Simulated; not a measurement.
# How the atoms sit in Tl₂S

Tl₂S in the tetragonal space group P4₂/mnm, with a = 6.529 Å and c = 4.994 Å. This is the relaxed structure, by PBEsol.

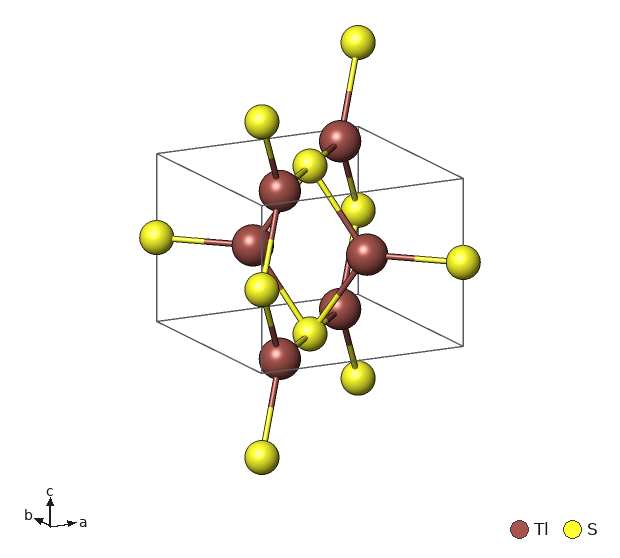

Thin lines mark the conventional cell. Atoms beyond the cell are drawn where they complete the neighbours of those inside.

Each Tl has three S neighbours, one at 2.89 Å and two at 3.03 Å, in a flat triangle. Each S is bound to six Tl. The bonds link all atoms into one three-dimensional net.

With 2 formula units in a cell of 212.9 Å³ the density is 6.88 g/cm³. This arrangement was built for the calculation; it isn't taken from a measured crystal.

The run (cell relaxation, PBEsol, Tl2S, 6 atoms, k-mesh 6×6×8, cutoff 420 eV) took 35 s on 8 threads of Arm Neoverse N1, shared host.
